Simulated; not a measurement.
# SrTeSe4 (built on the sites of a database entry of SrSO4): following an unstable mode, part 3 of 3

Wanted: the energy along a soft mode of SrTeSe4 (built on the sites of a database entry of SrSO4) and the structure at the end.

DFT PBEsol, scalar-relativistic, plane waves, PAW.

So far. Step 4 (The mode frozen in, largest atomic shift 0.6 Å): The run ends at a pressure of -2.17 GPa, with forces up to 0.46 eV/Å. Step 5 (Energy along the mode, all amplitudes (two of the runs …): The lowest of the steps tried is the last one, at 0.6 Å, 156 meV/atom below the parent; the bottom of the well need not coincide with a step.

The structure was built from a prototype and need not be the compound's stable phase.

**6. Relaxation from the frozen mode (continued)**

Relaxation path:

| step | energy less that of the first step (eV) | largest force component (eV/Å) | pressure (GPa) | volume (Å³) |
| --- | --- | --- | --- | --- |
| 1 | 0.0000 | 0.4037 | -2.17 | 505.55 |
| 2 | -1.1448 | 0.3318 | -1.32 | 467.48 |
| 3 | -2.0136 | 0.3208 | 0.37 | 427.12 |
| 4 | -2.3522 | 0.2126 | -0.49 | 417.36 |
| 5 | -2.6201 | 0.2355 | 0.96 | 381.86 |
| 6 | -2.8935 | 0.2969 | 0.01 | 372.11 |
| 7 | -3.3401 | 0.5029 | -0.39 | 358.92 |
| 8 | -3.6208 | 0.3523 | 0.73 | 342.93 |
| 9 | -3.7589 | 0.1548 | -0.47 | 344.68 |
| 10 | -3.7962 | 0.1168 | -0.43 | 344.34 |
| 11 | -3.8077 | 0.1126 | -0.09 | 339.75 |
| 12 | -3.8125 | 0.0973 | 0.47 | 335.72 |
| 13 | -3.8203 | 0.0119 | 0.00 | 337.15 |
| 14 | -3.8202 | 0.0071 | 0.00 | 337.48 |
| 15 | -3.8204 | 0.0020 | 0.01 | 337.33 |
| 16* | -3.8132 | 0.0020 | 0.00 | 337.33 |
| 17 | -3.8132 | 0.0006 | -0.01 | 337.33 |
| 18* | -3.8132 | 0.0006 | -0.01 | 337.33 |

Relaxation steps marked * repeat the geometry before them on a plane-wave basis chosen anew for their cell, so energy and pressure can jump there.

The run keeps the 6 symmetry operations that it works with, so distortions that break them were not tested.

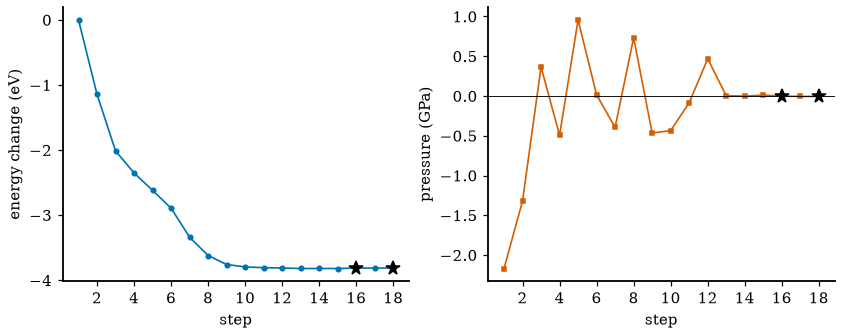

Energy and pressure along the relaxation. Stars mark steps on a basis chosen anew.

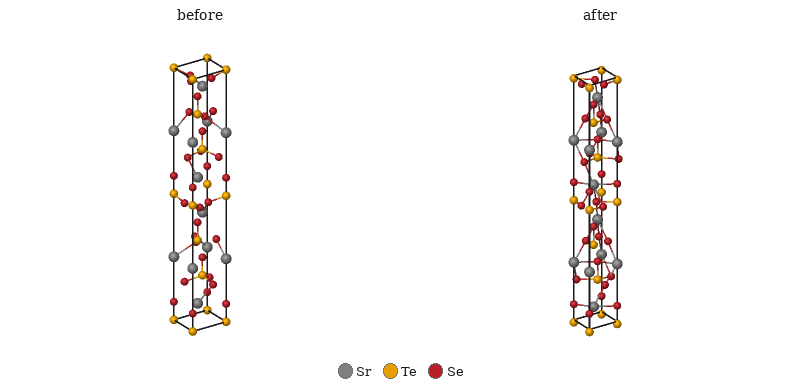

The structure before and after the relaxation, drawn at the same scale. Bonds to atoms that aren't drawn are left out.

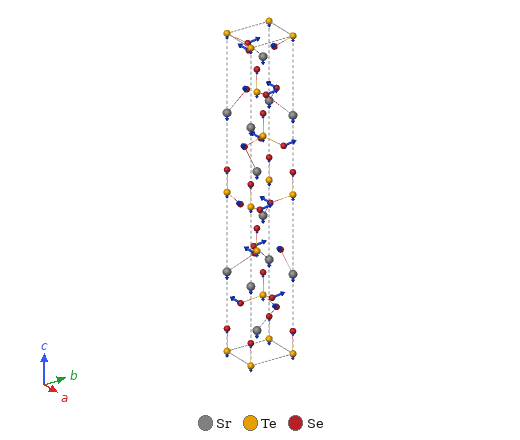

Displacements in the relaxation, exaggerated, measured against the changing cell; the longest in the cell stands for 1.14 Å. Bonds to atoms that aren't drawn are left out. Some periodic images of atoms are drawn too.

| cell as run | before | after | change |
| --- | --- | --- | --- |
| a (Å) | 7.097 | 5.892 | -17.0 % |
| b (Å) | 7.097 | 5.892 | -17.0 % |
| c (Å) | 12.293 | 11.724 | -4.6 % |
| β (°) | 73.22 | 75.45 | +3.0 % |
| volume (Å³/atom) | 42.13 | 28.11 | -33.3 % |

The atoms that moved most (Å, as changes of fractional coordinates times the final cell):

| atom | dx | dy | dz | length |
| --- | --- | --- | --- | --- |
| Se8 | 0.666 | 0.633 | 0.681 | 1.144 |
| Se5 | 0.666 | -0.681 | -0.633 | 1.144 |
| Se7 | -0.681 | 0.633 | -0.666 | 1.144 |
| Se6 | -0.681 | 0.666 | -0.633 | 1.144 |
| Se9 | 0.633 | 0.666 | 0.681 | 1.144 |
| Se10 | 0.633 | -0.681 | -0.666 | 1.144 |
| Sr1 | -0.278 | -0.278 | 0.278 | 0.482 |
| Sr2 | -0.278 | -0.278 | 0.278 | 0.482 |

Final coordinates:

```cif
data_structure
_symmetry_space_group_name_H-M 'P 1'
_symmetry_Int_Tables_number 1
_cell_length_a 5.8922
_cell_length_b 5.8922
_cell_length_c 11.7236
_cell_angle_alpha 90.000
_cell_angle_beta 75.446
_cell_angle_gamma 60.000
_cell_volume 337.33
loop_
_atom_site_label
_atom_site_type_symbol
_atom_site_fract_x
_atom_site_fract_y
_atom_site_fract_z
_atom_site_occupancy
Sr1 Sr 0.47135 0.26432 0.79297 1
Sr2 Sr 0.47135 0.76432 0.29297 1
Te3 Te 0.97945 0.51027 0.53082 1
Te4 Te 0.97945 0.01027 0.03082 1
Se5 Se 0.49095 0.50835 0.53949 1
Se6 Se 0.49095 0.50070 0.03949 1
Se7 Se 0.96886 0.00070 0.53949 1
Se8 Se 0.46121 0.00835 0.03949 1
Se9 Se 0.46121 0.03044 0.53949 1
Se10 Se 0.96886 0.53044 0.03949 1
Se11 Se 0.12817 0.93591 0.80774 1
Se12 Se 0.12817 0.43591 0.30774 1
```

This step gave:

| Item | Value |
| --- | --- |
| pressure | -0.005131 GPa |
| volume per atom | 28.11 Å³ |

The distorted start has space group R3c; the relaxation ends in R3c.

**7. The phases reached**

The phases reached along the modes that were followed are set side by side.

Energies are those of the first relaxation, on the mesh of the frozen mode; space group, volume and gap are those of the last relaxation. Phases, by row:

| mode frozen in | space group | energy from parent (meV/atom) | volume (Å³/atom) | gap on mesh (eV) | lowest zone-centre optical mode (cm⁻¹) | largest shift (Å) |
| --- | --- | --- | --- | --- | --- | --- |
| parent | F-43m | 0 | 42.13 | 0 | – | – |
| q = (0, 0, 0), 122i cm⁻¹ | I-4 | -540.4 | 31.52 | 0.915 | 50 | 1.063 |
| q = (0, 0, 0), 122i cm⁻¹ | R3m | -474.1 | 27.95 | 0 | -39.8 | 1.579 |
| q = (0, 0, 0), 122i cm⁻¹ | Imm2 | -483.9 | 26.66 | 0 | -64.1 | 1.941 |
| q = (0, 0, -0.5), 120i cm⁻¹ | R3c | -473.7 | 28.11 | 0 | – | 1.583 |

**8. Results**

| Item | Value |
| --- | --- |
| unstable mode of the parent | q = (0, 0, -0.5), 120i cm⁻¹ |
| depth at the lowest point sampled | 156 meV/atom |
| largest atomic shift at that point | 0.6 Å |
| space group reached (within 0.01 Å) | R3c |
| energy gained over the parent (first relaxation, on the mesh of the frozen mode) | 474 meV/atom |
| volume per atom, phase reached | 28.1 Å³ |

**Reading.** Along this mode the structure falls into R3c, 474 meV/atom below the parent. At the parent's cell the well is 156.4 meV/atom deep on the steps tried, with its lowest point at a shift of 0.6 Å. That is the last step tried, so the steps alone don't bracket the bottom of the well. Relaxing atoms and cell changes the gain by +317.29 meV/atom against the lowest step (energies at zero smearing). Most of the total comes from this relaxation. The modes of the phase reached were not computed on this path. Of the 4 patterns followed to their end from this parent, this one ends 66.6 meV/atom above the lowest, I-4. Another end point lies within 1 meV/atom; how such a difference moves with mesh and cutoff was not tested. Each path keeps the symmetry of its pattern, so a lower phase may lie along a pattern not tried. With no gap, or one that is small against the smearing, the frequencies hang on the k mesh and the smearing, most of all near Kohn anomalies. The volume moved by more than a tenth on the k mesh of the start, so the energy gain is rough. A semilocal functional can close a gap that the real compound would have, so the metallic treatment may be an artefact of the level. Spin-orbit coupling is left out, which can matter for the heavy elements here. The starting cell was built on a prototype and not taken from a measurement, so the phase need not exist.

Run time: 4 min on 8 threads of Intel Xeon Platinum 8488C (Sapphire Rapids), shared host (cell relaxation, PBEsol, SrTeSe4, 12 atoms, k-mesh 6×6×6, cutoff 420 eV).

[Logs are printed without paths, hosts, clocks, repeated set-up lines and the standing remarks that a program may print on its own settings, such as how far it seeks lower states.]

[Hosts, paths, dates, database ids (printed as entryN), source tags and the programs' standing remarks are cut or masked in the printed files.]
